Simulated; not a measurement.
**FH$_{2}$P$_{2}$Si (SMILES F[SiH2]P=[P]) (doublet): density, localisation and related maps**

```xyz
6

F    -0.9858   -0.8629   -0.0171
P    -1.0489    1.0425   -2.5859
P    -1.6470    2.9529   -2.5832
Si   -1.3770    0.6810   -0.3554
H    -0.4848    1.5639    0.4423
H    -2.8093    0.8765   -0.0065
```

Geometry: r2SCAN-D4/def2-SVP.

These are results of isolated molecule in a Gaussian basis; Kohn-Sham density functional theory, functional PBE0, not measurements.

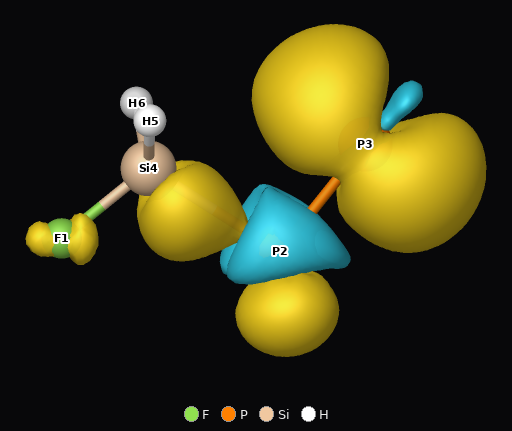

Figure 1. Isosurfaces of the spin density at +0.015 (yellow) and −0.015 e/Å³ (cyan), seen across its widest extent.

Q: Which atoms carry the spin?

A: The unpaired spin (1 electron) lies mostly on P3 (about 0.8) and Si4 (about 0.1), in electrons by Hirshfeld's partition.

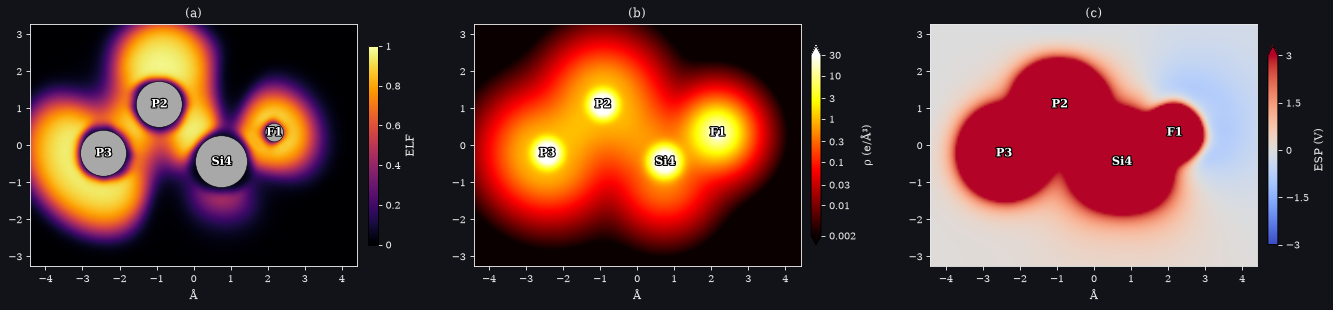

Figure 2. (a) electron localisation function; (b) total electron density; (c) molecular electrostatic potential on the plane of atoms P3, P2 and Si4. Grey discs cover the atomic cores in the ELF map.

Q: What do the fields say about this system?

A: The section cuts through F, P and Si sites. Si–F (1.63 Å): the density is about 1.1 e/Å³ at the midpoint; the ELF peaks at about 0.85 in the valence shell of F, 0.7 Å from its nucleus, and is about 0.45 at the midpoint. P–P (2.00 Å): the density is about 1 e/Å³ at the midpoint; the ELF peaks at about 0.85 between the atoms; a covalent bond. Si–P (2.28 Å): ρ at the midpoint is about 0.68 e/Å³; the ELF peaks at about 0.95 between the atoms, as expected for a covalent bond. The ELF also peaks beside P3, F1 and P2, away from the bonds: non-bonding electrons, paired or unpaired. In this plane, outside the dense part of the molecule, the potential is most negative (−0.9 V) near F1.

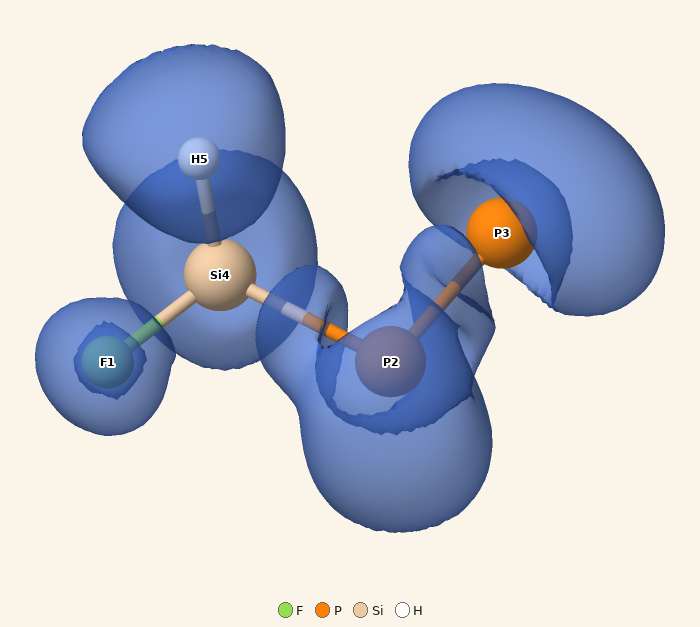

Figure 3. Isosurface of the electron localisation function at 0.75 (blue), seen at a tilt. Only the valence region is drawn (cores and ρ < 0.01 e/Å³ removed).

Q: What do the ELF domains correspond to?

A: The ELF exceeds this value in two regions around hydrogen nuclei, one region on P in which the atom's valence shell and bonds are merged, one lobe on P, pointing away from the bonds (non-bonding electrons) and one region wrapped around F (its lone pairs, merged into a ring or cap).

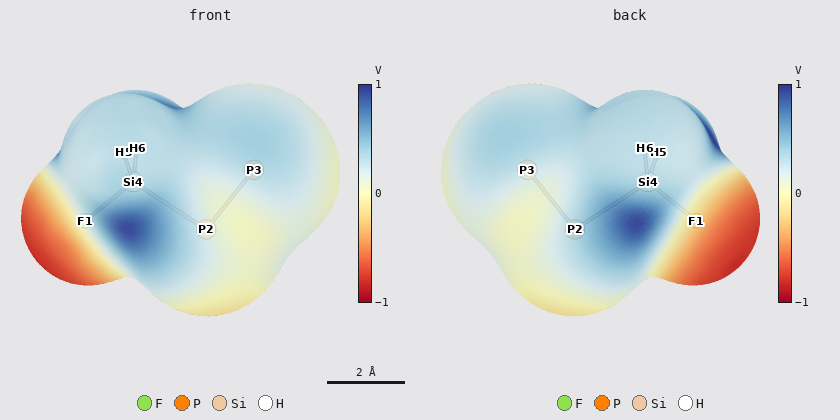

Figure 4. The molecular electrostatic potential painted on the density surface at 0.001 e/bohr³, seen from the front and from behind; red is negative and blue positive.

Q: Describe the electrostatic potential map.

A: The most negative region (about −0.8 V, or −18 kcal/mol for a unit charge) lies over F1, the most positive (about +1.0 V, or +23 kcal/mol for a unit charge) over Si4.

Q: What dipole moment does the calculation give?

A: Its dipole moment is 1.13 D.

Timing: the run behind this (6 atoms in its input) took 22 s of wall time on one thread of Intel Xeon 6975P-C (Granite Rapids). Command: `dft run input.yaml --threads 1 --pin off --max-ram 2610MiB --events-out events.jsonl --progress --plain --runs-dir runs`. The host was shared, so the time is rough. The program was a development build.
